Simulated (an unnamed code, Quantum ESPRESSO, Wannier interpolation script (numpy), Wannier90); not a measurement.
# honeycomb InAs sheet capped with I on both sides: spin Hall conductivity from Wannier functions

Aim: the intrinsic spin Hall conductivity of honeycomb InAs sheet capped with I on both sides and its change with filling.

Program: the unnamed code. Level of theory: PBE, plane waves, spinors with spin–orbit coupling; Wannier interpolation. Results are calculated unless marked as measured.

## 1. Set-up

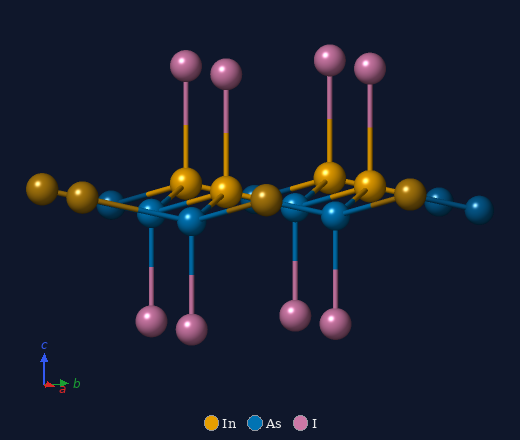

The starting structure, seen from the side, with the c axis up (indium orange, arsenic blue, iodine pink). 2×2×1 cells are drawn. Some periodic images of atoms are drawn too.

The cell holds 4 atoms: 1 In, 1 As and 2 I. Its edges and angles: a = 4.620 Å, b = 4.620 Å, c = 18.990 Å, α = 90.0°, β = 90.0°, γ = 120.0°. own sheet built from covalent radii, 13 A of vacuum; start for a relaxation. Vacuum lies along c.

 

## 2. Coarse relaxation

The built sheet is only a guess, so atoms and in-plane cell are relaxed first, cheaply: no spin–orbit coupling and a coarse mesh. The height of the cell is held.

The input, input.yaml:

```yaml
crystal:
  lattice:
    - [4.619559, 0.0, 0.0]
    - [-2.309779, 4.000655, 0.0]
    - [0.0, 0.0, 18.99]
  atoms:
    - { symbol: In, position: [0.33333333, 0.66666667, 0.51276988] }
    - { symbol: As, position: [0.66666667, 0.33333333, 0.4811743] }
    - { symbol: I, position: [0.33333333, 0.66666667, 0.6607425] }
    - { symbol: I, position: [0.66666667, 0.33333333, 0.34531332] }
kpoints:
  mp_grid: { grid: [4, 4, 1] }
scf:
  occupations: { method: fermi_dirac, width: 0.05 }
  max_iter: 100
  lower_state_search: "off"
hamiltonian:
  xc: pbe
  pseudopotentials: { kind: paw, paw: { folder: soft_1 } }
relax:
  adjacent_minimum: "off"
  f_tol: 0.05
  max_steps: 40
  cell: { fix: [c, alpha, beta] }
```

Run with:

```
> dft run input.yaml --threads 4 --pin off --max-ram 10240MiB --backend cpu --events-out ev --progress --plain --runs-dir out
```

Numbers of over 12 decimals in the logs are rounded to 6 here.

Log:

```text
Engine: dft, x86_64-unknown-linux-gnu
Pseudopotentials: kind: paw
Pseudopotential: In, paw, valence charge 13, recommended cutoff 420 eV (normal), soft_1/In.paw
Pseudopotential: As, paw, valence charge 15, recommended cutoff 420 eV (normal), soft_1/As.paw
Pseudopotential: I, paw, valence charge 17, recommended cutoff 420 eV (normal), soft_1/I.paw
Functional definition: PBE
[...]
cell:  # Å, volume = 347.5047 Å³
    - [4.596768, -2.872509364198515e-7, 0]
    - [-2.298384, 3.980918, 0]
    - [0, 0, 18.99]
  atoms:
    - { symbol: In, position: [0.333333, 0.666667, 0.517466] }
    - { symbol: As, position: [0.666667, 0.333333, 0.478655] }
    - { symbol: I, position: [0.333333, 0.666667, 0.661009] }
    - { symbol: I, position: [0.666667, 0.333333, 0.342870] }
[key lines of the parts left out:]
SCF converged after 7 iterations
Free energy (F): -25480.905965 eV
Fermi energy:    -0.893354 eV
P = ⅓ Tr σ = -0.0584 GPa (-0.584 kbar)
```

Elapsed: 6.5 s, on 4 threads of AMD EPYC 9R14 (Zen 4), shared host; peak memory 0.73 GiB; 20 s of CPU time.

Relaxation path:

```
step  energy less that of the first step (eV)  largest force component (eV/Å)  pressure (GPa)  volume (Å³)
   1                                   0.0000                          0.7140           -0.12       350.96
   2                                   0.0027                          0.2998           -0.43       346.77
   3                                  -0.0345                          0.2297            0.06       349.18
   4                                  -0.0391                          0.0438           -0.06       347.50
  5*                                  -0.0390                          0.0438           -0.06       347.50
```

Relaxation steps marked * repeat the geometry before them on a plane-wave basis chosen anew for their cell, so energy and pressure can jump there. Relaxation step 2 was tried and not accepted.

The run keeps the 6 symmetry operations that it works with, so distortions that break them were not tested.

```
cell as run  before  after  change
      a (Å)   4.620  4.597  -0.5 %
      b (Å)   4.620  4.597  -0.5 %
```

The atoms that moved most (Å, along periodic axes as changes of fractional coordinates times the final cell, across vacuum about the mean position):

```
atom     dx     dy      dz  length
 In1  0.000  0.000   0.089   0.089
 As2  0.000  0.000  -0.048   0.048
  I4  0.000  0.000  -0.046   0.046
  I3  0.000  0.000   0.005   0.005
```

## 3. Relaxation

A finer mesh and a tighter force limit carry the relaxation on; a new start also renews the basis for the changed cell.

input.yaml, the sections that differ from step 2:

```yaml
crystal:
  lattice:
    - [4.596767834, -2.873e-07, 0.0]
    - [-2.2983836682, 3.9809178631, 0.0]
    - [0.0, 0.0, 18.99]
  atoms:
    - { symbol: In, position: [0.3333333333, 0.6666666667, 0.5174657677] }
    - { symbol: As, position: [0.6666666667, 0.3333333333, 0.4786550486] }
    - { symbol: I, position: [0.3333333333, 0.6666666667, 0.6610094338] }
    - { symbol: I, position: [0.6666666667, 0.3333333333, 0.3428697499] }
kpoints:
  mp_grid: { grid: [6, 6, 1] }
relax:
  adjacent_minimum: "off"
  f_tol: 0.01
  max_steps: 60
  cell: { fix: [c, alpha, beta] }
# scf, hamiltonian: as in step 2
```

Log:

```text
[...]
Crystal: 4 atoms, lattice volume = 347.505 Å³
Basis set: ecut = 420 eV, 6837 PW (Γ), exchange–correlation on 64×64×256 points (8 copies of the dense FFT grid, shifted against one another)
Bands: 38, of which v1, the nominal top of the filled ones, is band 31 counted from 1 (30 counted from 0)
Symmetry: 6 space group operations
[...]
k-points: 7 of 36 (time reversal used)
[...]
--- Relaxed structure (5 steps of the walk, 5 accepted, 1 SCFs on fresh bases) ---
[...]
cell:  # Å, volume = 341.8105 Å³
    - [4.558951, -2.849312182676609e-7, 0]
    - [-2.279475, 3.948167, 0]
    - [0, 0, 18.99]
  atoms:
    - { symbol: In, position: [0.333333, 0.666667, 0.518548] }
    - { symbol: As, position: [0.666667, 0.333333, 0.477879] }
    - { symbol: I, position: [0.333333, 0.666667, 0.661250] }
    - { symbol: I, position: [0.666667, 0.333333, 0.342323] }
[key lines of the parts left out:]
SCF converged after 6 iterations
Free energy (F): -25480.947501 eV
Fermi energy:    -0.752542 eV
P = ⅓ Tr σ = -0.0018 GPa (-0.018 kbar)
```

The job ended after 9.7 s (4 threads; peak memory 0.8 GiB; 35 s of CPU time).

Step by step:

```
step  energy less that of the first step (eV)  largest force component (eV/Å)  pressure (GPa)  volume (Å³)
   1                                   0.0000                          0.1378           -0.13       347.50
   2                                  -0.0018                          0.0767           -0.12       343.46
   3                                  -0.0038                          0.0450            0.00       342.91
   4                                  -0.0041                          0.0135           -0.01       342.33
   5                                  -0.0041                          0.0008            0.00       341.81
  6*                                  -0.0039                          0.0008            0.00       341.81
```

Relaxation steps marked * repeat the geometry before them on a plane-wave basis chosen anew for their cell, so energy and pressure can jump there.

Forces are held to the 6 operations that the run works with; a distortion that breaks them can't arise in this run.

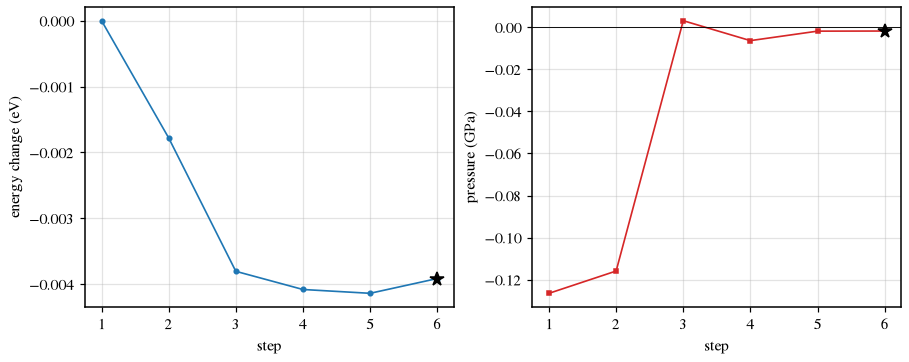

Energy and pressure along the relaxation. Stars mark steps on a basis chosen anew.

```
cell as run  before  after  change
      a (Å)   4.597  4.559  -0.8 %
      b (Å)   4.597  4.559  -0.8 %
```

The atoms that moved most (Å, along periodic axes as changes of fractional coordinates times the final cell, across vacuum about the mean position):

```
atom     dx     dy      dz  length
 In1  0.000  0.000   0.021   0.021
 As2  0.000  0.000  -0.015   0.015
  I4  0.000  0.000  -0.010   0.010
```

Final coordinates:

```xyz
4
Lattice="4.5590 0.0000 0.0000 -2.2795 3.9482 0.0000 0.0000 0.0000 18.9900" Properties=species:S:1:pos:R:3
In    0.0000    2.6321    9.8472
As    2.2795    1.3161    9.0749
I     0.0000    2.6321   12.5571
I     2.2795    1.3161    6.5007
```

## 4. Self-consistent run

Without spin–orbit coupling the spin Hall conductivity of a non-magnetic crystal vanishes, so the run uses two-component states. It also sets the energy scale for the windows of the Wannier step. A path through the zone is solved too, as a test for the model.

The input, input.yaml:

```yaml
crystal:
  lattice:
    - [4.5589509455, -2.849e-07, 0.0]
    - [-2.279475226, 3.9481674759, 0.0]
    - [0.0, 0.0, 18.99]
  atoms:
    - { symbol: In, position: [0.3333333333, 0.6666666667, 0.5185477016] }
    - { symbol: As, position: [0.6666666667, 0.3333333333, 0.4778794029] }
    - { symbol: I, position: [0.3333333333, 0.6666666667, 0.6612503711] }
    - { symbol: I, position: [0.6666666667, 0.3333333333, 0.3423225244] }
kpoints:
  mp_grid: { grid: [5, 5, 1] }
  band_path:
    path:
      - [0.0, 0.0, 0.0]
      - [0.5, 0.0, 0.0]
      - [0.3333333333, 0.3333333333, 0.0]
      - [0.0, 0.0, 0.0]
    npoints: 15
scf:
  occupations: { method: fermi_dirac, width: 0.05 }
  n_extra_bands: 12
  max_iter: 120
  lower_state_search: "off"
hamiltonian:
  xc: pbe
  pseudopotentials: { kind: paw_fr, paw: { folder: soft_1 } }
magnetization:
  noncollinear: true
  spin_orbit: true
output:
  write_bands: true
  eigenvalues: true
checkpoint:
  write: ck
```

Log:

```text
[...]
non-collinear run that drives no moment, with spin-orbit: no starting moment large enough to seed its density (crystal.atoms[].spin), no starting occupations that ask for one, no magnetisation constraint and no magnetic field, so the semilocal B_xc is pinned to zero
Crystal: 4 atoms, lattice volume = 341.811 Å³
Basis set: ecut = 420 eV, 6741 PW (Γ)
Bands: 74, of which v1, the nominal top of the filled ones, is band 62 counted from 1 (61 counted from 0)
Symmetry: 6 space group operations + 6 with time reversal
[...]
k-points: 5 of 25 (time reversal used)
Projection manifold: j_resolved (fully-relativistic pseudo-atomic orbitals)
[...]
SCF iter   1: F=—  HF=-25489.414801 eV  |F-HF|=—  |Δ(HF+E_count)|=         —  Δρ=1.43e-2  dr2=1.27e0  dr2_m=0.00e0 (ungated)  ethr=2.05e-3  |M|=0.00e0 ∫|m|=0.00e0 μB  |m|>n=0.0e0 m-floor=0.0e0 τ_xc=0.0e0  β_m=1.00  ⟨swp⟩=2.0  Hψ=2470  notcnv=0
[...]
spin=Noncollinear: LDOS preconditioning applied to the charge; magnetization (m_x, m_y, m_z) channels mix plain (no charge-response kernel on spin).
SCF iter   2: F=—  HF=-25489.296718 eV  |F-HF|=—  |Δ(HF+E_count)|=   1.18e-1  Δρ=7.75e-3  dr2=9.62e-1  dr2_m=0.00e0 (ungated)  ethr=2.04e-3  |M|=0.00e0 ∫|m|=0.00e0 μB  |m|>n=0.0e0 m-floor=0.0e0 τ_xc=0.0e0  β_m=0.85  ⟨swp⟩=3.2  Hψ=1048  notcnv=0  defer=32
[...]
SCF iter   9: F=-25489.118752 eV  HF=-25489.118752 eV  |F-HF|=6.42e-9  |Δ(HF+E_count)|=   3.05e-7  Δρ=1.54e-6  dr2=1.30e-8  dr2_m=0.00e0 (ungated)  ethr=1.61e-10  |M|=0.00e0 ∫|m|=0.00e0 μB  |m|>n=0.0e0 m-floor=0.0e0 τ_xc=0.0e0  ⟨swp⟩=13.4  Hψ=1633  notcnv=0
SCF 1 converged in 9 iterations: F = -25489.118752 eV  dr2 = 1.30e-8
[...]
NSCF: frozen V_eff on 46 k-points
SCF converged after 9 iterations
Magnetization: |M| = 0.0000 μB,  M = (+0.0000, +0.0000, +0.0000) μB
Absolute magnetization: 0.0000 μB (∫|m|)
  site 0: m = (+0.0000, +0.0000, +0.0000) μB, |m| = 0.0000 μB  (R = 1.12 Å)
  site 1: m = (+0.0000, +0.0000, +0.0000) μB, |m| = 0.0000 μB  (R = 1.06 Å)
  site 2: m = (+0.0000, +0.0000, +0.0000) μB, |m| = 0.0000 μB  (R = 1.12 Å)
  site 3: m = (+0.0000, +0.0000, +0.0000) μB, |m| = 0.0000 μB  (R = 1.06 Å)
Free energy (F): -25489.118752 eV
[...]
Internal energy: -25489.115415 eV  (E = F + TS)
E sigma→0 (E₀):  -25489.117084 eV
Entropy (-TS):   -0.003337 eV (-0.834 meV/atom)
Fermi energy:    -0.603077 eV
[...]
--- Band table (eV; the first three rows and the last of 5) ---
  k-point 0: bands = [... 58 lower, -0.9609, -0.9609, -0.7610, -0.7610, -0.4934, -0.4934, 0.9095, 0.9095, ... 8 higher]
  k-point 1: bands = [... 58 lower, -1.2793, -1.2752, -0.8544, -0.8202, 0.4512, 0.5217, 1.1635, 1.2143, ... 8 higher]
  k-point 2: bands = [... 58 lower, -1.6028, -1.6014, -1.0701, -1.0607, 0.6135, 0.6337, 1.3970, 1.4110, ... 8 higher]
  k-point 4: bands = [... 58 lower, -1.9217, -1.8297, -1.5045, -1.4373, 1.0994, 1.1629, 2.0248, 2.1177, ... 8 higher]
```

It took 46 s on 4 threads; peak memory 2.2 GiB.

Reading the cycles: dr2 is the Hartree energy of the density residual (eV), the measure of convergence; HF is the Harris–Foulkes estimate of the energy, which meets the free energy F at convergence.

Numbers from this step:

| Item | Value |
| --- | --- |
| Fermi energy | -0.6031 eV |
| gap, the smaller of mesh and path | 0.153 eV |

The run, held to time reversal, converged; its Fermi energy lies at -0.60 eV on this program's zero.

## 5. Topological invariants

The run restarts from the converged density, follows the filled states over planes of the zone, and reads parities where the symmetry of the state allows it.

input.yaml: that of step 4 with these lines changed.

```diff
@@ -12,9 +12,2 @@
   mp_grid: { grid: [5, 5, 1] }
-  band_path:
-    path:
-      - [0.0, 0.0, 0.0]
-      - [0.5, 0.0, 0.0]
-      - [0.3333333333, 0.3333333333, 0.0]
-      - [0.0, 0.0, 0.0]
-    npoints: 15
 scf:
@@ -30,6 +23,5 @@
   spin_orbit: true
+checkpoint:
+  read: ck
 output:
-  write_bands: true
-  eigenvalues: true
-checkpoint:
-  write: ck
+  topological_invariants: true
```

Log:

```text
[...]
Crystal: 4 atoms, lattice volume = 341.811 Å³
Basis set: ecut = 420 eV, 6741 PW (Γ)
Bands: 74, of which v1, the nominal top of the filled ones, is band 62 counted from 1 (61 counted from 0)
Symmetry: 6 space group operations + 6 with time reversal
[...]
k-points: 5 of 25 (time reversal used)
[...]
--- Topological invariants of the lowest 62 bands, as many as the electrons (of this functional, at the state reached) ---
  two sampled axes: the sheet's index is ν = 1
  bands 62 and 63 are separated throughout the plane, as estimated from the states at the SCF's k-points
  smallest direct gap kept (no minimum is searched for): 0.2090 eV, known to 1.1e-3 eV, at k = (0.0125, 0.9625, 0.0000) in reciprocal vectors
  plane       ν
  k3 = 0      1
[key lines of the parts left out:]
Converged-ψ floor refinement (derivative, response, wavefunction or occupation consumer): ⟨swp⟩=7.6  Hψ=2629  notcnv=0
SCF converged after 3 iterations
Magnetization: |M| = 0.0000 μB,  M = (+0.0000, +0.0000, +0.0000) μB
Free energy (F): -25489.118752 eV
Fermi energy:    -0.603053 eV
```

The job ended after 41 s (4 threads; peak memory 2 GiB).

Planes of the zone:

```
normal   place  result
    b3  centre   ν = 1
```

The Z₂ index is 1: the filled bands are those of a quantum spin Hall system, with protected edge states across the direct gap.

## 6. Wannier functions

The dense sums are done on a tight-binding model made from this coarse mesh. The frozen window covers the Fermi energy, where the model has to be best; the outer window reaches high to give the trial orbitals states to project on.

Trial orbitals: In 5s, In 5p, As 4s, As 4p, I 5s and I 5p (32 spinor functions). The windows are counted from -0.57 eV, midway between the highest filled and the lowest empty state of the run before: outer to 10.9 eV above it, frozen to 3.1 eV.

input.yaml: that of step 5 with these lines changed.

```diff
@@ -26,2 +26,12 @@
 output:
-  topological_invariants: true
+  wannier:
+    kmesh: [4, 4, 1]
+    projections:
+      - { species: In, l: s, shell: 5 }
+      - { species: In, l: p, shell: 5 }
+      - { species: As, l: s, shell: 4 }
+      - { species: As, l: p, shell: 4 }
+      - { species: I, l: s, shell: 5 }
+      - { species: I, l: p, shell: 5 }
+    seedname: w
+    disentanglement: { window: [-13.77, 10.32], frozen_window: [-13.77, 2.51] }
```

Log:

```text
[...]
Crystal: 4 atoms, lattice volume = 341.811 Å³
Basis set: ecut = 420 eV, 6741 PW (Γ)
Bands: 74, of which v1, the nominal top of the filled ones, is band 62 counted from 1 (61 counted from 0)
Symmetry: 6 space group operations + 6 with time reversal
[...]
k-points: 5 of 25 (time reversal used)
Projection manifold: j_resolved (fully-relativistic pseudo-atomic orbitals)
[...]
SCF iter   3: F=-25489.118752 eV  HF=-25489.118752 eV  |F-HF|=2.92e-9  |Δ(HF+E_count)|=   2.02e-8  Δρ=1.28e-6  dr2=4.73e-9  dr2_m=0.00e0 (ungated)  ethr=3.87e-11  |M|=0.00e0 ∫|m|=0.00e0 μB  |m|>n=0.0e0 m-floor=0.0e0 τ_xc=0.0e0  ⟨swp⟩=1.0  Hψ=1072  notcnv=0
SCF 1 converged in 3 iterations: F = -25489.118752 eV  dr2 = 4.73e-9
[...]
WARN: eigensolver did not converge (k=0): 4 band(s) unlocked after 20 sweeps at ethr=1.84e-12 eV (storage-precision floor; scheduled 1.00e-12 eV) (lowest unlocked band 70, counted from 0; max residual 4.18e-4 eV among the unlocked bands, 4.18e-4 eV over every band; other slots of this pass that fall short are told together in one closing line; warning suppressed until the next SCF loop or pass starts)
WARN: eigensolver did not converge in 6 slots of this pass, the one above among them; of largest residual over every band (k=2): 6 band(s) unlocked (lowest unlocked band 68, counted from 0; max residual 9.63e-2 eV among the unlocked bands, 9.63e-2 eV over every band); of lowest unlocked band (k=2): band 68
the Wannier pass solved 6 of the 16 points of its mesh, and has the states at the others by symmetry: states obtained by the crystal's operations at points that were solved too leave a residual of 3.50e-13 eV (read by the count's bands and the next), within 6.67e-6 eV
[...]
SCF converged after 3 iterations
Magnetization: |M| = 0.0000 μB,  M = (+0.0000, +0.0000, +0.0000) μB
Absolute magnetization: 0.0000 μB (∫|m|)
  site 0: m = (+0.0000, +0.0000, +0.0000) μB, |m| = 0.0000 μB  (R = 1.12 Å)
  site 1: m = (+0.0000, +0.0000, +0.0000) μB, |m| = 0.0000 μB  (R = 1.06 Å)
  site 2: m = (+0.0000, +0.0000, +0.0000) μB, |m| = 0.0000 μB  (R = 1.12 Å)
  site 3: m = (+0.0000, +0.0000, +0.0000) μB, |m| = 0.0000 μB  (R = 1.06 Å)
Free energy (F): -25489.118752 eV
[...]
Internal energy: -25489.115415 eV  (E = F + TS)
E sigma→0 (E₀):  -25489.117084 eV
Entropy (-TS):   -0.003337 eV (-0.834 meV/atom)
Fermi energy:    -0.603053 eV
[...]
--- Band table (eV; the first three rows and the last of 5) ---
  k-point 0: bands = [... 58 lower, -0.9609, -0.9609, -0.7610, -0.7610, -0.4934, -0.4934, 0.9095, 0.9095, ... 8 higher]
  k-point 1: bands = [... 58 lower, -1.2793, -1.2752, -0.8544, -0.8201, 0.4512, 0.5217, 1.1635, 1.2143, ... 8 higher]
  k-point 2: bands = [... 58 lower, -1.6028, -1.6014, -1.0701, -1.0607, 0.6135, 0.6337, 1.3970, 1.4111, ... 8 higher]
  k-point 4: bands = [... 58 lower, -1.9217, -1.8297, -1.5044, -1.4373, 1.0994, 1.1629, 2.0248, 2.1177, ... 8 higher]
```

The job ended after 62 s (4 threads; peak memory 2.3 GiB; 4 min of CPU time).

The run warns that some states missed the solver's threshold; the test on the path below shows whether that reached the model.

The run wrote the overlaps, projections and energies for the next step.

[end of part 1 of 2]

[Logs and program files are shortened in this print: banners, set-up blocks, solver, clock and traceback lines can be left out without a mark of their own.]

[Logs are printed without paths, hosts, clocks, repeated set-up lines and the standing remarks that a program may print on its own settings, such as how far it seeks lower states.]

[Hosts, paths, dates, database ids (printed as entryN), source tags and the programs' standing remarks are cut or masked in the printed files.]

[Where a cell is said to come from a database of computed structures, the database is the Materials Project.]

[Lattice constants of own cells that a recipe calls measured were typed without a cited source.]

[This study's Quantum ESPRESSO runs used version 7.5.]
